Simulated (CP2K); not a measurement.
# PBE/DZVP-MOLOPT-SR-GTH (core potential) run of SiH2O (oxosilane)

Aim: the energy change on altering one bond length of SiH2O (oxosilane) at PBE/DZVP-MOLOPT-SR-GTH (core potential), from 2 runs. 

The calculation is run with CP2K 2026.2.

## Step 1: The structure to begin with

SiH2O: 4 atoms, total charge 0, spin state singlet. SMILES: `O=[SiH2]`. Geometry: relaxed at PBE0-D4/def2-TZVP.

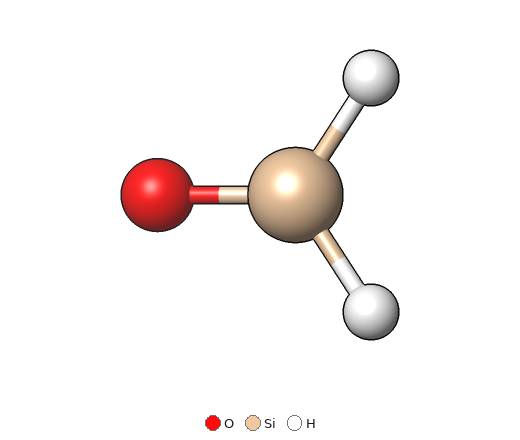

Viewed from a chosen angle; oxygen red, silicon light orange, hydrogen white.

## Step 2: The energy at PBE/DZVP-MOLOPT-SR-GTH (core potential)

gas.inp reads:

```
&GLOBAL
  PROJECT_NAME gas
  RUN_TYPE ENERGY
  PRINT_LEVEL MEDIUM
&END GLOBAL

&FORCE_EVAL
  METHOD QS
  &DFT
    BASIS_SET_FILE_NAME BASIS_MOLOPT
    POTENTIAL_FILE_NAME GTH_POTENTIALS
    &QS
      METHOD GPW
      EPS_DEFAULT 1.0E-10
    &END QS
    &MGRID
      CUTOFF 400
      REL_CUTOFF 50
      NGRIDS 4
    &END MGRID
    &POISSON
      PERIODIC NONE
      POISSON_SOLVER MULTIPOLE
    &END POISSON
    &SCF
      SCF_GUESS ATOMIC
      EPS_SCF 1.0E-06
      MAX_SCF 80
      ADDED_MOS 5
      &DIAGONALIZATION
        ALGORITHM STANDARD
      &END DIAGONALIZATION
      &MIXING
        METHOD PULAY_MIXING
        ALPHA 0.3
        NBUFFER 4
      &END MIXING
    &END SCF
    &XC
      &XC_FUNCTIONAL PBE
      &END XC_FUNCTIONAL
    &END XC
    &PRINT
      &MOMENTS
        PERIODIC F
        REFERENCE COM
        MAX_MOMENT 1
      &END MOMENTS
      &MO ON
        ENERGIES T
        OCCUPATION_NUMBERS T
        NDIGITS 6
        &EACH
          QS_SCF 0
        &END EACH
        ADD_LAST NUMERIC
      &END MO
      &HIRSHFELD OFF
      &END HIRSHFELD
    &END PRINT
  &END DFT
  &SUBSYS
    &CELL
      ABC 7.7 9.3 9.6
      PERIODIC NONE
    &END CELL
    &COORD
      UNIT bohr
      O     -0.5351704     0.7814018     2.7769525
      Si    -0.0126612     0.0185193     0.0659514
      H      0.8312905    -2.5435714    -0.7109150
      H     -0.2834589     1.7436503    -2.1321780
    &END COORD
    &TOPOLOGY
      &CENTER_COORDINATES
      &END CENTER_COORDINATES
    &END TOPOLOGY
    &KIND O
      BASIS_SET DZVP-MOLOPT-SR-GTH-q6
      POTENTIAL GTH-PBE-q6
    &END KIND
    &KIND Si
      BASIS_SET DZVP-MOLOPT-SR-GTH-q4
      POTENTIAL GTH-PBE-q4
    &END KIND
    &KIND H
      BASIS_SET DZVP-MOLOPT-SR-GTH-q1
      POTENTIAL GTH-PBE-q1
    &END KIND
  &END SUBSYS
&END FORCE_EVAL
```

The run is started by

```
OMP_NUM_THREADS=1 cp2k.psmp -i gas.inp -o gas.out
```

Standard output:

```text
CP2K| version string:                                       CP2K version 2026.2
[...]
 GLOBAL| Method name                                                        CP2K
[...]
 GLOBAL| Run type                                                         ENERGY
[...]
 DFT| Spin restricted Kohn-Sham (RKS) calculation                            RKS
 DFT| Multiplicity                                                             1
[...]
 DFT| Charge                                                                   0
[...]
 FUNCTIONAL| PBE:
 QS| Method:                                                                 GPW
[...]
 QS| Density cutoff [a.u.]:                                                200.0
[...]
 QS| Relative density cutoff [a.u.]:                                        25.0
[...]
                             - Atoms:                                          4
[...]
                             - Spherical basis functions:                     36
[...]
 Number of electrons:                                                         12
[...]
     1 NoMix/Diag. 0.30E+00    0.7     1.13970669       -20.7029591837 -2.07E+01
[...]
    17 Pulay/Diag. 0.30E+00    0.8     0.00000046       -21.0977898275 -4.31E-06
  *** SCF run converged in    17 steps ***
[...]
  Overlap energy of the core charge distribution:               0.00000012439136
  Self energy of the core charge distribution:                -54.60514742487868
  Core Hamiltonian energy:                                     14.97500570942778
  Hartree energy:                                              23.90535788527212
  Exchange-correlation energy:                                 -5.37300612176225
  Total energy:                                               -21.09778982754966
[...]
                     Mulliken Population Analysis
 #  Atom  Element  Kind  Atomic population                           Net charge
       1     O        1          6.457351                             -0.457351
       2     Si       2          3.636776                              0.363224
       3     H        3          0.952888                              0.047112
       4     H        3          0.952985                              0.047015
 # Total charge                             12.000000                  0.000000
[...]
  Dipole moment [Debye]
    X=  0.6696990E+00 Y= -0.9675390E+00 Z= -0.3415340E+01  Total=      3.6123640
 ENERGY| Total FORCE_EVAL ( QS ) energy [hartree]            -21.097789827549661
[...]
```

It took 13 s on 1 thread of Arm Neoverse V2, shared host; peak memory 0.83 GiB.

## Step 3: The distorted shape, same level

molecule.xyz reads:

```xyz
4

O     -0.168565    -0.316790     2.400022
Si     0.107935    -0.720490     0.965422
H      0.554535    -2.076290     0.554322
H     -0.150000     0.922700    -1.128300
```

mol.inp reads:

```
&GLOBAL
 PROJECT mol
 RUN_TYPE ENERGY
 PRINT_LEVEL MEDIUM
&END

&FORCE_EVAL
 METHOD Quickstep
 &DFT
  BASIS_SET_FILE_NAME BASIS_MOLOPT
  POTENTIAL_FILE_NAME GTH_POTENTIALS
  CHARGE 0
  MULTIPLICITY 1
  &QS
   METHOD GPW
   EPS_DEFAULT 1.0E-10
  &END
  &MGRID
   CUTOFF 400
   REL_CUTOFF 50
   NGRIDS 4
  &END
  &POISSON
   PERIODIC NONE
   POISSON_SOLVER MULTIPOLE
  &END
  &SCF
   SCF_GUESS ATOMIC
   EPS_SCF 1.0E-06
   MAX_SCF 50
   &OT ON
    MINIMIZER DIIS
    PRECONDITIONER FULL_ALL
   &END
   &OUTER_SCF
    EPS_SCF 1.0E-06
    MAX_SCF 5
   &END
  &END
  &XC
   &XC_FUNCTIONAL PBE
   &END
  &END
  &PRINT
   &MOMENTS
    PERIODIC F
    REFERENCE COM
    MAX_MOMENT 1
   &END
   &MO_CUBES
    NLUMO 1
    NHOMO -1
    WRITE_CUBE F
   &END
   &HIRSHFELD OFF
   &END
  &END
 &END
 &SUBSYS
  &CELL
   ABC [angstrom] 7.7 10 10.5
   PERIODIC NONE
  &END
  &TOPOLOGY
   COORD_FILE_NAME molecule.xyz
   COORD_FILE_FORMAT XYZ
   &CENTER_COORDINATES
   &END
  &END
  &KIND O
   BASIS_SET DZVP-MOLOPT-SR-GTH-q6
   POTENTIAL GTH-PBE-q6
  &END
  &KIND Si
   BASIS_SET DZVP-MOLOPT-SR-GTH-q4
   POTENTIAL GTH-PBE-q4
  &END
  &KIND H
   BASIS_SET DZVP-MOLOPT-SR-GTH-q1
   POTENTIAL GTH-PBE-q1
  &END
 &END
&END
```

The run is started by

```
OMP_NUM_THREADS=1 cp2k.psmp -i mol.inp > mol.out 2>&1
```

Standard output:

```text
CP2K| version string:                                       CP2K version 2026.2
[...]
 GLOBAL| Method name                                                        CP2K
[...]
 GLOBAL| Run type                                                         ENERGY
[...]
 DFT| Spin restricted Kohn-Sham (RKS) calculation                            RKS
 DFT| Multiplicity                                                             1
[...]
 DFT| Charge                                                                   0
[...]
 FUNCTIONAL| PBE:
 QS| Method:                                                                 GPW
[...]
 QS| Density cutoff [a.u.]:                                                200.0
[...]
 QS| Relative density cutoff [a.u.]:                                        25.0
[...]
                             - Atoms:                                          4
[...]
                             - Spherical basis functions:                     36
[...]
 Number of electrons:                                                         12
[...]
     1 OT DIIS     0.15E+00    0.7     0.31244016       -19.8431516129 -1.98E+01
[...]
     6 OT DIIS     0.15E+00    0.7     0.00000040       -20.9664177663 -1.39E-10
  *** SCF run converged in     6 steps ***
[...]
  Overlap energy of the core charge distribution:               0.00000011540649
  Self energy of the core charge distribution:                -54.60514742487868
  Core Hamiltonian energy:                                     14.86550514759266
  Hartree energy:                                              24.03450819003593
  Exchange-correlation energy:                                 -5.26128379446050
  Total energy:                                               -20.96641776630410
[...]
                     Mulliken Population Analysis
 #  Atom  Element  Kind  Atomic population                           Net charge
       1     O        1          6.438228                             -0.438228
       2     Si       2          3.774487                              0.225513
       3     H        3          0.938151                              0.061849
       4     H        3          0.849134                              0.150866
 # Total charge                             12.000000                  0.000000
[...]
  Dipole moment [Debye]
    X=  0.6539497E+00 Y= -0.9065054E+00 Z= -0.3387413E+01  Total=      3.5670669
[...]
 HOMO - LUMO gap [eV] :    2.617508
 ENERGY| Total FORCE_EVAL ( QS ) energy [hartree]            -20.966417766304101
[...]
```

It took 43 s on 1 thread of Arm Neoverse V2, shared host; peak memory 0.66 GiB.

## Step 4: Summary of results

Level: PBE/DZVP-MOLOPT-SR-GTH (core potential).

| quantity | value |
| --- | --- |
| first shape: total energy | -21.09779 Eh |
| first shape: dipole moment | 3.61 D |
| first shape: HOMO energy | -6.71 eV |
| first shape: LUMO energy | -3.06 eV |
| first shape: HOMO–LUMO gap | 3.65 eV |
| distorted shape: total energy | -20.96642 Eh |
| distorted shape: dipole moment | 3.57 D |
| distorted shape: HOMO energy | -6.09 eV |
| distorted shape: LUMO energy | -3.47 eV |
| distorted shape: HOMO–LUMO gap | 2.62 eV |
| energy change with the Si2–H4 bond stretched from 1.486 to 2.674 Å | 3.575 eV |

What this shows: One bond (distorted shape) is far stretched, which a spin-restricted single reference describes badly; a broken-symmetry solution may lie lower. With the Si2–H4 bond stretched from 1.486 to 2.674 Å the energy rises by 3.57 eV (345 kJ/mol). The first shape isn't relaxed at this level, so the change isn't measured from a minimum. A restricted reference can't describe the breaking bond well at this length.
